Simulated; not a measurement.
# States layer by layer in 2H-MoSSe bilayer, 2H (AA')

The density of states of 2H-MoSSe bilayer, 2H (AA'), projected onto the atoms of each layer (PBE-D3(BJ), 18 × 18 k-points in the plane). Symbols along the top name the layers, the dashed line is the valence edge. The brightest or darkest 1 % of values share one colour.

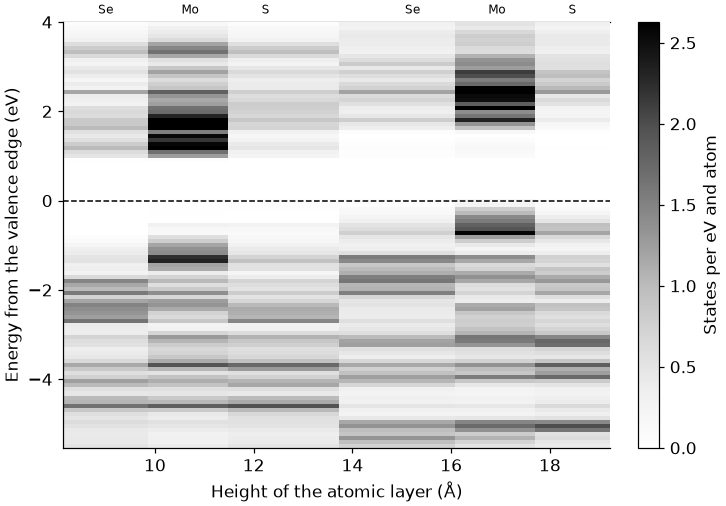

On this mesh of k-points the gap is 0.87 eV, and no layer has states in it. In the top 1 eV of the valence band the Mo layer at 16.9 Å has the most states per atom (1.17 per eV), in the lowest 1 eV of the conduction band the Mo layer at 10.7 Å (2.24). Only some of the empty bands were computed, so the map stops below the last of them and may lack states near its top. The sheet is a model: the run doesn't tell whether it can be made.

Cost of the run (SCF, bands and DOS, PBE-D3(BJ), MoSeS, 6 atoms, k-mesh 18×18×1, cutoff 420 eV): 38 s of wall time on 4 threads of Intel Xeon at 2.50GHz (Skylake/Cascade Lake), shared host.
